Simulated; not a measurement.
# NbCrC3: a trial structure relaxed, part 3 of 4

Where does this trial cell of NbCrC3 go when cell and atoms are let free, and does the end survive a random kick?

DFT PBE, scalar-relativistic, plane waves, PAW.

### Step 7. Kicked and relaxed without symmetry

Atoms are moved at random (σ = 0.15 Å a coordinate) and the cell is strained at random (σ = 1.5 % a component).

Input file input.yaml:

```yaml
crystal:
  lattice:
    - [0.0534343882, 3.6968937925, 0.0221418848]
    - [-0.0673949705, 0.0221418848, 3.7593932364]
    - [7.4705686656, 0.1068687764, -0.134789941]
  atoms:
    - { symbol: Nb, position: [-0.0415882584, -0.0345636833, 0.0013538272] }
    - { symbol: Nb, position: [-0.0418211241, -0.0233712458, 0.5201739804] }
    - { symbol: Cr, position: [0.5044312155, 0.4819777847, 0.2625218649] }
    - { symbol: Cr, position: [0.5444363511, 0.4938592326, 0.7279127973] }
    - { symbol: C, position: [0.5043682751, 0.5482449656, -0.0127551328] }
    - { symbol: C, position: [0.4752006137, 0.5893636589, 0.5384845372] }
    - { symbol: C, position: [0.0131017545, 0.523482414, 0.2222327717] }
    - { symbol: C, position: [-0.0374708446, 0.4859784092, 0.7462103897] }
    - { symbol: C, position: [0.5526329474, 0.0280425506, 0.2525125091] }
    - { symbol: C, position: [0.5267090698, -0.0930140864, 0.7413524554] }
basis:
  ecutwfc: 420
kpoints:
  mp_grid: { grid: [6, 6, 4] }
hamiltonian:
  xc: pbe
scf:
  occupations: { method: gaussian, width: 0.2 }
  lower_state_search: "off"
output:
  forces: true
  stress: true
  eigenvalues: true
relax:
  adjacent_minimum: "off"
  f_tol: 0.025
  max_steps: 60
  cell: { stress_tol: 0.25 }
```

Command:

```console
$ dft run input.yaml --threads 1 --pin off --max-ram 2560MiB --backend cpu --events-out ev --progress --plain --runs-dir out
```

Log:

```text
Warning: RAYON_NUM_THREADS=1 ignored (pool sized by the plan → 1); use --threads N
Engine: dft, x86_64-unknown-linux-gnu
Pseudopotentials: kind: paw
Pseudopotential: Nb, paw, valence charge 13, recommended cutoff 420 eV (normal), Nb.paw
Pseudopotential: Cr, paw, valence charge 14, recommended cutoff 420 eV (normal), Cr.paw
Pseudopotential: C, paw, valence charge 4, recommended cutoff 420 eV (normal), C.paw
Functional definition: PBE
  parameter kappa = 0.804
  parameter beta = 0.06672455060314922
  exchange = pbe_x(kappa = kappa, mu = beta*pi^2/3)
  correlation = pbe_c(beta = beta)
Crystal: 10 atoms, lattice volume = 103.768 Å³
Basis set: ecut = 420 eV, 2021 PW (Γ), exchange–correlation on 50×54×100 points (8 copies of the dense FFT grid, shifted against one another)
Bands: 49, of which v1, the nominal top of the filled ones, is band 39 counted from 1 (38 counted from 0)
Symmetry: 1 space group operations
Space group: P1 (ITA 1), of the structure as read, at distance tolerance 4.7e-5 Å
k-points: 76 of 144 (time reversal used)
Non-local potential: Nb, projectors of the file, l = 0: 3, l = 1: 2, l = 2: 2, l = 3: 1
Non-local potential: Cr, projectors of the file, l = 0: 3, l = 1: 2, l = 2: 3, l = 3: 1
Non-local potential: C, projectors of the file, l = 0: 2, l = 1: 2, l = 2: 1
PAW form: soft (Blöchl's): semilocal exchange-correlation on the pseudo side does not see the compensation charge
PAW one-centre angular grid: Nb, 590 points (default); XC on 64 Gauss nodes
PAW one-centre angular grid: Cr, 590 points (default); XC on 64 Gauss nodes
PAW one-centre angular grid: C, 110 points (default); XC on 64 Gauss nodes
Initial density: superposition of atomic densities (neutral atoms: chi_scale 0, normalization atom), corrected by the library's trained network
Initial wavefunctions: pseudopotential atomic-orbital guess
Functional: x = pbe(κ = 0.804, μ = 0.2195149727645171), c = pbe(β = 0.06672455060314922)
SCF iter   1: F=—  HF=-17347.879891 eV  |F-HF|=—  |Δ(HF+E_count)|=         —  Δρ=1.81e-2  dr2=4.63e-1  ethr=1.77e-3  ⟨swp⟩=4.0  Hψ=12931  notcnv=0
preconditioner: auto → Kerker (q_TF=auto, 2.602 Å⁻¹)  [metal: Δε(μ)=0.004 eV  Ē_g=6.804 eV  σ=0.200 eV  W_gap=0.01  n_scr=38 (ndim 8)  ℏωp=24.7 eV  f_vac=0.000  D(μ)=7.00/eV (n_scr^D=72)]
SCF iter   2: F=—  HF=-17347.839855 eV  |F-HF|=—  |Δ(HF+E_count)|=   4.00e-2  Δρ=8.37e-3  dr2=1.04e-1  ethr=5.93e-4  ⟨swp⟩=1.0  Hψ=4332  notcnv=0
SCF iter   3: F=—  HF=-17347.830849 eV  |F-HF|=—  |Δ(HF+E_count)|=   9.01e-3  Δρ=2.77e-3  dr2=1.27e-2  ethr=1.33e-4  ⟨swp⟩=1.5  Hψ=3815  notcnv=0
SCF iter   4: F=—  HF=-17347.829637 eV  |F-HF|=—  |Δ(HF+E_count)|=   1.21e-3  Δρ=8.05e-4  dr2=1.19e-3  ethr=1.63e-5  ⟨swp⟩=2.0  Hψ=4875  notcnv=0
SCF iter   5: F=—  HF=-17347.829461 eV  |F-HF|=—  |Δ(HF+E_count)|=   1.76e-4  Δρ=2.74e-4  dr2=1.09e-4  ethr=1.52e-6  ⟨swp⟩=2.2  Hψ=5136  notcnv=0
SCF iter   6: F=—  HF=-17347.829449 eV  |F-HF|=—  |Δ(HF+E_count)|=   1.20e-5  Δρ=1.10e-4  dr2=1.69e-5  ethr=1.39e-7  ⟨swp⟩=2.1  Hψ=5115  notcnv=0
SCF iter   7: F=—  HF=-17347.829551 eV  |F-HF|=—  |Δ(HF+E_count)|=   1.02e-4  Δρ=3.06e-5  dr2=1.19e-6  ethr=2.17e-8  ⟨swp⟩=2.4  Hψ=5684  notcnv=0
SCF iter   8: F=-17347.829551 eV  HF=-17347.829551 eV  |F-HF|=4.61e-8  |Δ(HF+E_count)|=   7.70e-8  Δρ=7.89e-6  dr2=7.96e-8  ethr=1.28e-10  ⟨swp⟩=8.6  Hψ=16361  notcnv=0
SCF 1 converged in 8 iterations: F = -17347.829551 eV  dr2 = 7.96e-8
relax step   1: F+E_penalty+E_count = -17347.82955126 eV  Δ(F+E_penalty+E_count) = +0.000e0 eV  max|allowed force component| = 1.453e1 eV/Å  Δτ_max = 0.0000 Å  P = +21.103 GPa  Ω = 103.768 Å³  (8 SCF iters, dr2 threshold 1.00e-7 eV, accepted)
[... from here on, the SCF cycles and remarks between the steps are left out ...]
relax step   2: F+E_penalty+E_count = -17352.24399211 eV  Δ(F+E_penalty+E_count) = -4.414e0 eV  max|allowed force component| = 8.252e0 eV/Å  Δτ_max = 0.1968 Å  P = +13.312 GPa  Ω = 103.495 Å³  energy of the carried Pulay correction = +5.971e-4 eV  (8 SCF iters, dr2 threshold 1.00e-6 eV, accepted)
relax step   3: F+E_penalty+E_count = -17354.97984613 eV  Δ(F+E_penalty+E_count) = -2.736e0 eV  max|allowed force component| = 3.940e0 eV/Å  Δτ_max = 0.1954 Å  P = +6.908 GPa  Ω = 104.858 Å³  energy of the carried Pulay correction = -2.375e-3 eV  (8 SCF iters, dr2 threshold 1.00e-6 eV, accepted)
relax step   4: F+E_penalty+E_count = -17356.71908826 eV  Δ(F+E_penalty+E_count) = -1.739e0 eV  max|allowed force component| = 2.173e0 eV/Å  Δτ_max = 0.2000 Å  P = +5.500 GPa  Ω = 104.051 Å³  energy of the carried Pulay correction = -6.209e-4 eV  (8 SCF iters, dr2 threshold 1.00e-6 eV, accepted)
relax step   5: F+E_penalty+E_count = -17358.42259543 eV  Δ(F+E_penalty+E_count) = -1.704e0 eV  max|allowed force component| = 2.460e0 eV/Å  Δτ_max = 0.1946 Å  P = +1.133 GPa  Ω = 103.450 Å³  energy of the carried Pulay correction = +6.960e-4 eV  (8 SCF iters, dr2 threshold 1.00e-6 eV, accepted)
relax step   6: F+E_penalty+E_count = -17359.33603280 eV  Δ(F+E_penalty+E_count) = -9.134e-1 eV  max|allowed force component| = 3.652e0 eV/Å  Δτ_max = 0.1950 Å  P = +5.707 GPa  Ω = 102.225 Å³  energy of the carried Pulay correction = +3.405e-3 eV  (8 SCF iters, dr2 threshold 1.00e-6 eV, accepted)
relax step   7: F+E_penalty+E_count = -17360.50946599 eV  Δ(F+E_penalty+E_count) = -1.173e0 eV  max|allowed force component| = 1.626e0 eV/Å  Δτ_max = 0.2000 Å  P = +2.793 GPa  Ω = 102.329 Å³  energy of the carried Pulay correction = +3.172e-3 eV  (8 SCF iters, dr2 threshold 1.00e-6 eV, accepted)
relax step   8: F+E_penalty+E_count = -17361.24541359 eV  Δ(F+E_penalty+E_count) = -7.359e-1 eV  max|allowed force component| = 1.994e0 eV/Å  Δτ_max = 0.2000 Å  P = +0.613 GPa  Ω = 102.690 Å³  energy of the carried Pulay correction = +2.373e-3 eV  (8 SCF iters, dr2 threshold 1.00e-6 eV, accepted)
relax step   9: F+E_penalty+E_count = -17361.90304057 eV  Δ(F+E_penalty+E_count) = -6.576e-1 eV  max|allowed force component| = 9.007e-1 eV/Å  Δτ_max = 0.2000 Å  P = +1.435 GPa  Ω = 101.165 Å³  energy of the carried Pulay correction = +5.773e-3 eV  (7 SCF iters, dr2 threshold 1.00e-6 eV, accepted)
relax step  10: F+E_penalty+E_count = -17361.76696591 eV  Δ(F+E_penalty+E_count) = +1.361e-1 eV  max|allowed force component| = 2.744e0 eV/Å  Δτ_max = 0.1956 Å  P = +5.659 GPa  Ω = 99.793 Å³  energy of the carried Pulay correction = +8.874e-3 eV  (8 SCF iters, dr2 threshold 1.00e-6 eV, rejected (line search))
relax step  11: F+E_penalty+E_count = -17362.20164328 eV  Δ(F+E_penalty+E_count) = -2.986e-1 eV  max|allowed force component| = 8.528e-1 eV/Å  Δτ_max = 0.0978 Å  P = -0.813 GPa  Ω = 101.287 Å³  energy of the carried Pulay correction = +5.500e-3 eV  (10 SCF iters, accepted)
relax step  12: F+E_penalty+E_count = -17362.36661046 eV  Δ(F+E_penalty+E_count) = -1.650e-1 eV  max|allowed force component| = 4.439e-1 eV/Å  Δτ_max = 0.1000 Å  P = +0.186 GPa  Ω = 100.518 Å³  energy of the carried Pulay correction = +7.231e-3 eV  (7 SCF iters, dr2 threshold 1.00e-6 eV, accepted)
relax step  13: F+E_penalty+E_count = -17362.41303468 eV  Δ(F+E_penalty+E_count) = -4.642e-2 eV  max|allowed force component| = 2.250e-1 eV/Å  Δτ_max = 0.1091 Å  P = -0.766 GPa  Ω = 100.468 Å³  energy of the carried Pulay correction = +7.343e-3 eV  (7 SCF iters, dr2 threshold 1.00e-6 eV, accepted)
relax step  14: F+E_penalty+E_count = -17362.42847558 eV  Δ(F+E_penalty+E_count) = -1.544e-2 eV  max|allowed force component| = 1.200e-1 eV/Å  Δτ_max = 0.0371 Å  P = +0.140 GPa  Ω = 100.109 Å³  energy of the carried Pulay correction = +8.158e-3 eV  (6 SCF iters, dr2 threshold 1.00e-6 eV, accepted)
relax step  15: F+E_penalty+E_count = -17362.43020013 eV  Δ(F+E_penalty+E_count) = -1.725e-3 eV  max|allowed force component| = 1.302e-1 eV/Å  Δτ_max = 0.0387 Å  P = +0.244 GPa  Ω = 100.188 Å³  energy of the carried Pulay correction = +7.978e-3 eV  (6 SCF iters, dr2 threshold 9.00e-7 eV, accepted)
relax step  16: F+E_penalty+E_count = -17362.43241293 eV  Δ(F+E_penalty+E_count) = -2.213e-3 eV  max|allowed force component| = 7.510e-2 eV/Å  Δτ_max = 0.0143 Å  P = -0.279 GPa  Ω = 100.349 Å³  energy of the carried Pulay correction = +7.613e-3 eV  (6 SCF iters, dr2 threshold 1.00e-6 eV, accepted)
relax step  17: F+E_penalty+E_count = -17362.43508540 eV  Δ(F+E_penalty+E_count) = -2.672e-3 eV  max|allowed force component| = 5.785e-2 eV/Å  Δτ_max = 0.0110 Å  P = +0.128 GPa  Ω = 100.155 Å³  energy of the carried Pulay correction = +8.053e-3 eV  (6 SCF iters, dr2 threshold 1.00e-6 eV, accepted)
relax step  18: F+E_penalty+E_count = -17362.44165098 eV  Δ(F+E_penalty+E_count) = -6.566e-3 eV  max|allowed force component| = 1.164e-1 eV/Å  Δτ_max = 0.0596 Å  P = +0.317 GPa  Ω = 100.074 Å³  energy of the carried Pulay correction = +8.236e-3 eV  (7 SCF iters, dr2 threshold 6.60e-7 eV, accepted)
relax step  19: F+E_penalty+E_count = -17362.38108692 eV  Δ(F+E_penalty+E_count) = +6.056e-2 eV  max|allowed force component| = 4.207e-1 eV/Å  Δτ_max = 0.1980 Å  P = +1.661 GPa  Ω = 99.779 Å³  energy of the carried Pulay correction = +8.908e-3 eV  (8 SCF iters, dr2 threshold 1.00e-6 eV, rejected (line search))
relax step  20: F+E_penalty+E_count = -17362.44988530 eV  Δ(F+E_penalty+E_count) = -8.234e-3 eV  max|allowed force component| = 1.332e-1 eV/Å  Δτ_max = 0.0990 Å  P = +0.223 GPa  Ω = 100.210 Å³  energy of the carried Pulay correction = +7.928e-3 eV  (10 SCF iters, accepted)
relax step  21: F+E_penalty+E_count = -17362.45312597 eV  Δ(F+E_penalty+E_count) = -3.241e-3 eV  max|allowed force component| = 7.207e-2 eV/Å  Δτ_max = 0.0118 Å  P = -0.477 GPa  Ω = 100.427 Å³  energy of the carried Pulay correction = +7.437e-3 eV  (6 SCF iters, dr2 threshold 1.00e-6 eV, accepted)
relax step  22: F+E_penalty+E_count = -17362.45498605 eV  Δ(F+E_penalty+E_count) = -1.860e-3 eV  max|allowed force component| = 3.560e-2 eV/Å  Δτ_max = 0.0124 Å  P = +0.127 GPa  Ω = 100.190 Å³  energy of the carried Pulay correction = +7.973e-3 eV  (6 SCF iters, dr2 threshold 1.00e-6 eV, accepted)
relax step  23: F+E_penalty+E_count = -17362.45304458 eV  Δ(F+E_penalty+E_count) = +1.941e-3 eV  max|allowed force component| = 1.806e-1 eV/Å  Δτ_max = 0.0275 Å  P = -0.220 GPa  Ω = 100.278 Å³  energy of the carried Pulay correction = +7.775e-3 eV  (7 SCF iters, dr2 threshold 7.92e-8 eV, rejected (line search))
relax step  24: F+E_penalty+E_count = -17362.45548192 eV  Δ(F+E_penalty+E_count) = -4.959e-4 eV  max|allowed force component| = 1.790e-2 eV/Å  Δτ_max = 0.0134 Å  P = +0.050 GPa  Ω = 100.220 Å³  energy of the carried Pulay correction = +7.906e-3 eV  (9 SCF iters, accepted)
relax step  25: F+E_penalty+E_count = -17362.54593811 eV  Δ(F+E_penalty+E_count) = -9.046e-2 eV  max|allowed force component| = 1.859e-2 eV/Å  Δτ_max = 0.0000 Å  P = +1.039 GPa  Ω = 100.220 Å³  stress off target by 2.73e0 GPa  SCF on the basis re-selected at this cell (its energy is not comparable with the rows above)  (7 SCF iters)
relax step  26: F+E_penalty+E_count = -17362.55198461 eV  Δ(F+E_penalty+E_count) = -6.047e-3 eV  max|allowed force component| = 1.093e-1 eV/Å  Δτ_max = 0.0126 Å  P = -0.513 GPa  Ω = 100.946 Å³  energy of the carried Pulay correction = -1.749e-3 eV  (7 SCF iters, dr2 threshold 1.00e-6 eV, accepted)
relax step  27: F+E_penalty+E_count = -17362.55479656 eV  Δ(F+E_penalty+E_count) = -2.812e-3 eV  max|allowed force component| = 3.592e-2 eV/Å  Δτ_max = 0.0133 Å  P = +0.094 GPa  Ω = 100.643 Å³  energy of the carried Pulay correction = -1.102e-3 eV  (6 SCF iters, dr2 threshold 1.00e-6 eV, accepted)
relax step  28: F+E_penalty+E_count = -17362.55499154 eV  Δ(F+E_penalty+E_count) = -1.950e-4 eV  max|allowed force component| = 1.293e-2 eV/Å  Δτ_max = 0.0044 Å  P = +0.032 GPa  Ω = 100.694 Å³  energy of the carried Pulay correction = -1.201e-3 eV  (6 SCF iters, dr2 threshold 8.06e-8 eV, accepted)
relax step  29: F+E_penalty+E_count = -17362.55644529 eV  Δ(F+E_penalty+E_count) = -1.454e-3 eV  max|allowed force component| = 1.284e-2 eV/Å  Δτ_max = 0.0000 Å  P = +0.047 GPa  Ω = 100.694 Å³  stress off target by 1.65e-1 GPa  SCF on the basis re-selected at this cell (its energy is not comparable with the rows above)  (6 SCF iters)
basis re-selected at this cell: Δ(F+E_penalty+E_count) = -1.454e-3 eV, ΔP = +0.015 GPa vs the last step (what re-selecting the basis moved, of the pressure what is left beyond the Pulay correction that the steps carried, after the strain that the cell walked since its last selection, with what the two solves' SCF thresholds leave and, on support functions, any second-order correction that the steps lacked; it is no measure of the basis error at this ecutwfc). This SCF's stress stands 1.65e-1 GPa from its target on what of the cell is left free (relax.cell.stress_tol is 2.50e-1 GPa) and its largest allowed force component is 1.28e-2 eV/Å (relax.f_tol is 2.50e-2 eV/Å): within both
SCF converged after 6 iterations
Free energy (F): -17362.556445 eV
Harris-Foulkes:  -17362.556445 eV  (|F-HF|=1.46e-11)
Internal energy: -17362.443922 eV  (E = F + TS)
E sigma→0 (E₀):  -17362.500184 eV
Entropy (-TS):   -0.112523 eV (-11.252 meV/atom)
Fermi energy:    15.563437 eV
--- Per-component energies (eV) ---
  E_band       = -475.633497
  E_kinetic    = 2017.048820
  E_local      = -5260.403946  (includes V_loc(G=0)·N_el)
  E_nonlocal   = 556.063784
  E_hartree    = 2043.195757
  E_xc         = -921.386561
  E_vxc        = -1143.428154  (∫ρ·V_xc dr)
  E_paw        = -9130.243630  (= ΣΔE_a)
  E_vpaw       = -731.306085  (= ΣTr[D̂ρ^β])
  E_aug_tail   = 0.000753  (compensation charges beyond the density's cutoff)
  E_ewald      = -6666.718898
  E_smearing   = -0.112523  (= −TS)
  E_closure    = -0.000000  (closes the sum)
  Σ components = -17362.556445   (vs F -17362.556445, Δ=0.00e0)
--- Forces (eV/Å), atoms counted from 1 ---
  atom   1  Nb    -0.00492801    -0.00117794     0.00601442
  atom   2  Nb     0.00391114    -0.00159216     0.00636779
  atom   3  Cr     0.00054632    -0.00273142    -0.01283853
  atom   4  Cr    -0.00353430    -0.00116595     0.00387998
  atom   5  C     -0.00391143     0.00208436    -0.00689825
  atom   6  C     -0.00943424    -0.00778751    -0.00537339
  atom   7  C      0.00073875    -0.00175286     0.01202839
  atom   8  C      0.00330254    -0.00278821     0.00813589
  atom   9  C      0.00972536     0.00422920     0.00016541
  atom  10  C      0.00358141     0.01268152    -0.01148204
  max |Σ_I F_I| component: 2.46e-6 eV/Å
--- Stress (GPa, compression-positive) ---
        0.024597       0.027182       0.054149
        0.027182       0.133441       0.054986
        0.054149       0.054986      -0.017843
  P = ⅓ Tr σ = 0.0467 GPa (0.467 kbar)
--- Band table (eV; the first three rows and the last of 76) ---
  k-point 0: bands = ["-56.3526", "-56.2029", "-40.1990", "-40.0518", "-27.8656", "-27.7820", "-27.7452", "-27.6901", "-27.6361", "-27.4312", "-16.4547", "-16.3479", "-16.2959", "-16.1474", "-16.0857", "-16.0695", "-1.4136", "-0.7741", "2.5535", "2.8412", "6.8336", "7.5988", "8.3130", "9.0102", "9.2531", "9.6281", "10.2704", "10.3324", "10.8044", "11.2273", "11.6248", "12.0658", "12.5062", "13.1770", "13.4581", "14.0184", "14.4749", "15.0675", "15.4017", "15.9424", "16.1406", "16.6732", "17.0487", "17.3702", "17.6051", "18.0639", "18.2520", "18.7265", "18.8718"]
[... 3 lines left out ...]
--- Relaxed structure (27 steps of the walk, 24 accepted, 2 SCFs on fresh bases) ---
  F+E_penalty+E_count = -17362.55644529 eV   max|allowed force component| = 1.284e-2 eV/Å   (the final SCF, on the basis selected at the relaxed cell)
  cell:  # Å, volume = 100.6941 Å³
    - [0.4053150620285832, 3.910812518364115, 0.4460858313627236]
    - [-0.1904809975596523, 0.45211209748440895, 3.3897949713092004]
    - [7.82789696971883, 0.804798984626674, -0.3516136161408233]
  atoms:
    - { symbol: Nb, position: [-0.1471900571469999, -0.12532722516166664, -0.028366241041007628] }
    - { symbol: Nb, position: [-0.11960044160982965, -0.031510602218249875, 0.5070927671364239] }
    - { symbol: Cr, position: [0.59762944280748, 0.543244391536523, 0.27319065143344906] }
    - { symbol: Cr, position: [0.49445462153981073, 0.4646572578772321, 0.7809188891796284] }
    - { symbol: C, position: [0.42504018902623636, 0.5355003229886512, 0.04090621607687174] }
    - { symbol: C, position: [0.44849470265336144, 0.6718421576055063, 0.5345032517806875] }
    - { symbol: C, position: [0.12648876416331212, 0.6536622574763211, 0.19375494296243645] }
    - { symbol: C, position: [0.013796512735896882, 0.3091370631499994, 0.7637682079083221] }
    - { symbol: C, position: [0.8289573839320593, -0.0042819606253999, 0.24505898702264536] }
    - { symbol: C, position: [0.33192888189867353, -0.016923662528916777, 0.6891723276405437] }
```

Run time: 5.6 min. Hardware: 1 thread of AMD EPYC 9R45 (Zen 5), shared host; peak memory 0.62 GiB.

Step by step:

```csv
step,E - E(step 1) (eV/cell),largest force component (eV/Å),pressure (GPa),volume (Å³)
1,0.0000,14.5284,21.10,103.77
2,-4.4144,8.2524,13.31,103.50
3,-7.1503,3.9398,6.91,104.86
4,-8.8895,2.1727,5.50,104.05
5,-10.5930,2.4604,1.13,103.45
6,-11.5065,3.6522,5.71,102.22
7,-12.6799,1.6259,2.79,102.33
8,-13.4159,1.9937,0.61,102.69
9,-14.0735,0.9007,1.43,101.16
10,-13.9374,2.7439,5.66,99.79
11,-14.3721,0.8528,-0.81,101.29
12,-14.5371,0.4439,0.19,100.52
13,-14.5835,0.2250,-0.77,100.47
14,-14.5989,0.1200,0.14,100.11
15,-14.6006,0.1302,0.24,100.19
16,-14.6029,0.0751,-0.28,100.35
17,-14.6055,0.0578,0.13,100.15
18,-14.6121,0.1164,0.32,100.07
19,-14.5515,0.4207,1.66,99.78
20,-14.6203,0.1332,0.22,100.21
21,-14.6236,0.0721,-0.48,100.43
22,-14.6254,0.0356,0.13,100.19
23,-14.6235,0.1806,-0.22,100.28
24,-14.6259,0.0179,0.05,100.22
25,-14.7164,0.0186,1.04,100.22
26,-14.7224,0.1093,-0.51,100.95
27,-14.7252,0.0359,0.09,100.64
28,-14.7254,0.0129,0.03,100.69
29,-14.7269,0.0128,0.05,100.69
```

Step 1 is the start. Steps 25, 29 each repeat the geometry before them on a plane-wave basis chosen anew, so the energy can jump there without any move. Steps 10, 19, 23 were tried and not accepted.

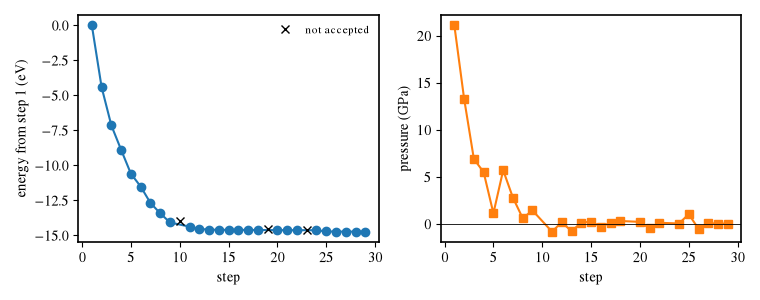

Energy and pressure along the relaxation.

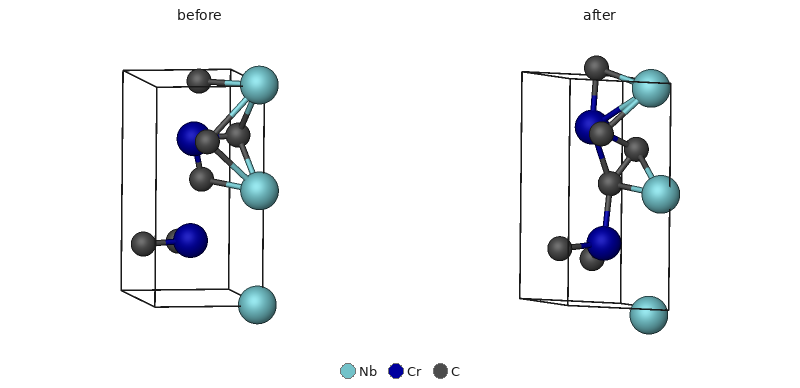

The structure before (left) and after (right) the relaxation, drawn at the same scale.

|  | before | after | change |
| --- | --- | --- | --- |
| a (Å) | 3.697 | 3.957 | +7.0 % |
| b (Å) | 3.760 | 3.425 | -8.9 % |
| c (Å) | 7.473 | 7.877 | +5.4 % |
| α (°) | 92.06 | 94.93 | +3.1 % |
| β (°) | 88.36 | 78.60 | -11.0 % |
| γ (°) | 89.33 | 76.33 | -14.6 % |
| volume (Å³/atom) | 10.38 | 10.07 | -3.0 % |
| shortest distance (Å) | 1.501 | 1.414 | -5.8 % |
| space group (0.01 Å) | P1 | P1 | same |

Change from the reference: -1076.4 meV/atom, -2.5 % in volume. At a tolerance of 0.1 Å, which suits this loose relaxation, its space group is P1. The end is relaxed again on a finer mesh, to see whether the gain is real. In a metal a coarse mesh leaves noise of tens of meV/atom between unlike cells.

### Step 8. The kicked end on a coarse mesh

The end of the kicked run is made exact in the group found at a tolerance of 0.05 Å and reduced to its primitive cell.

Input file input.yaml:

```yaml
crystal:
  lattice:
    - [3.4251128896, 0.0, 0.0]
    - [-0.935169276, 3.8448908759, 0.0]
    - [-0.6770884374, -1.7676769408, 7.6461868922]
  atoms:
    - { symbol: Nb, position: [0.8746727748, 0.1471900571, 0.971633759] }
    - { symbol: Nb, position: [0.9684893978, 0.1196004416, 0.5070927671] }
    - { symbol: Cr, position: [0.5432443915, 0.4023705572, 0.2731906514] }
    - { symbol: Cr, position: [0.4646572579, 0.5055453785, 0.7809188892] }
    - { symbol: C, position: [0.535500323, 0.574959811, 0.0409062161] }
    - { symbol: C, position: [0.6718421576, 0.5515052973, 0.5345032518] }
    - { symbol: C, position: [0.6536622575, 0.8735112358, 0.193754943] }
    - { symbol: C, position: [0.3091370631, 0.9862034873, 0.7637682079] }
    - { symbol: C, position: [0.9957180394, 0.1710426161, 0.245058987] }
    - { symbol: C, position: [0.9830763375, 0.6680711181, 0.6891723276] }
basis:
  ecutwfc: 420
kpoints:
  mp_grid: { grid: [6, 4, 2] }
hamiltonian:
  xc: pbe
scf:
  occupations: { method: gaussian, width: 0.1 }
  lower_state_search: "off"
output:
  forces: true
  stress: true
  eigenvalues: true
```

Command:

```console
$ dft run input.yaml --threads 1 --pin off --max-ram 2560MiB --backend cpu --events-out ev --progress --plain --runs-dir out
```

Log (excerpt; [...] marks lines left out):

```text
[...]
SCF converged after 9 iterations
Free energy (F): -17362.506806 eV
[...]
E sigma→0 (E₀):  -17362.491306 eV
Entropy (-TS):   -0.031001 eV (-3.100 meV/atom)
Fermi energy:    15.574299 eV
[...]
--- Forces (eV/Å), atoms counted from 1 ---
  atom   1  Nb    -0.03712945     0.02081124     0.00260783
  atom   2  Nb    -0.01519582    -0.00066073    -0.01887569
  atom   3  Cr     0.01794167     0.03938413    -0.03052914
[...]
  atom   5  C     -0.00786254    -0.01046365     0.01607665
  atom   6  C      0.00078562    -0.00132372    -0.01367164
  atom   7  C      0.01553280    -0.03021917     0.02264548
  atom   8  C      0.04517312    -0.00395271     0.00445098
[...]
--- Stress (GPa, compression-positive) ---
       -0.153256      -0.047535       0.033475
       -0.047533       0.016719      -0.096317
        0.033476      -0.096318       0.051897
  P = ⅓ Tr σ = -0.0282 GPa (-0.282 kbar)
--- Band table (eV; the first three rows and the last of 28) ---
[...]
```

Run time: 3.4 s. Hardware: 1 thread of AMD EPYC 9R45 (Zen 5), shared host; peak memory 0.45 GiB.

From the probe: pressure 0.0 GPa, largest force 0.05 eV/Å, gap on this mesh none (metal). The coarse relaxation is skipped.

(Part 3 of 4 ends here.)
